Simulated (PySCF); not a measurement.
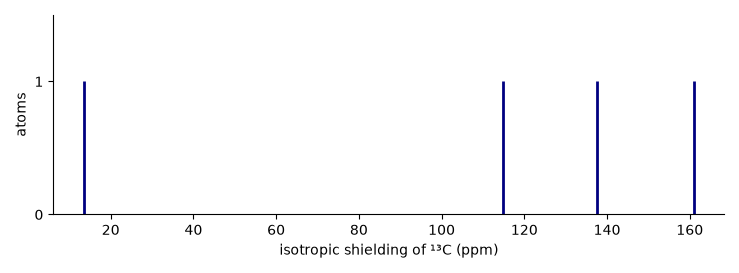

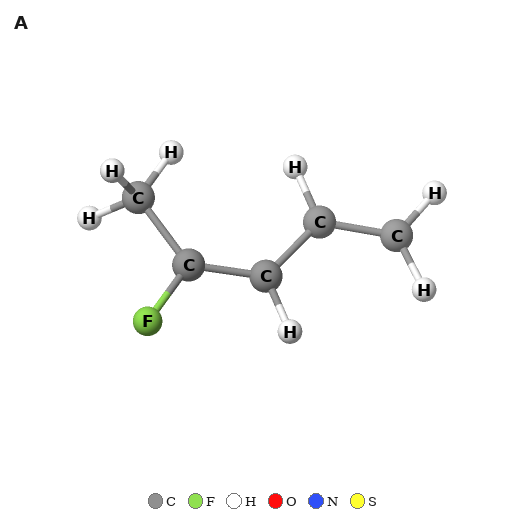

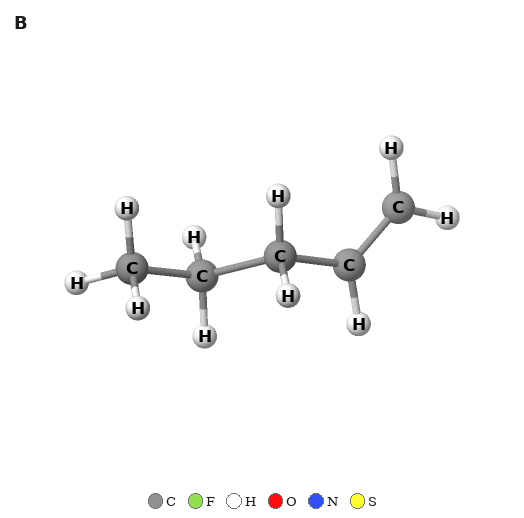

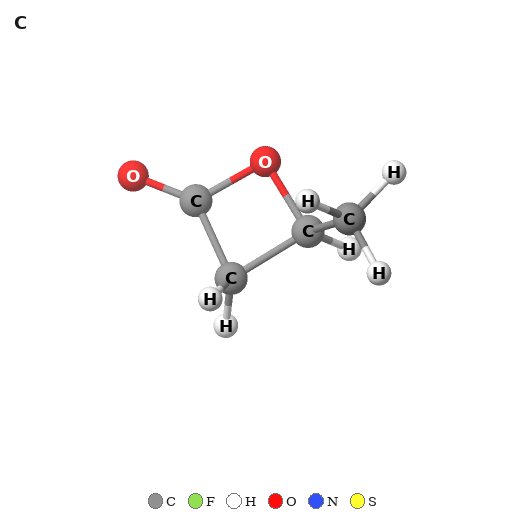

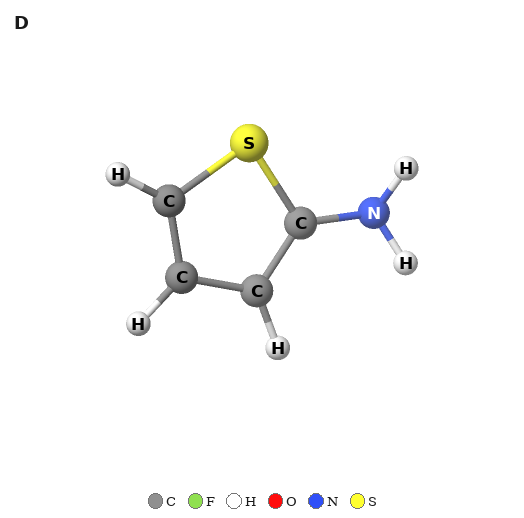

The sticks are computed shieldings of one of the molecules, for one fixed geometry (PBE0-D3(BJ)/def2-SVP) with near-equal lines merged to their mean. Low shielding means a high chemical shift. Method: GIAO B97-2/pcSseg-2 NMR shielding, non-relativistic, gas phase (PySCF 2.14.0).

Which molecule gives this pattern?

Answer. C, `C[C@H]1CC(=O)O1`. Its 4 C atoms give lines at 13.5, 114.8, 137.5, 161.0 ppm.

Timing: 4 timed runs behind this (B97-2/pcSseg-2 NMR shielding; inputs of 11 to 15 atoms) needed 33 to 68 s of wall time each, on one thread (processor not recorded).
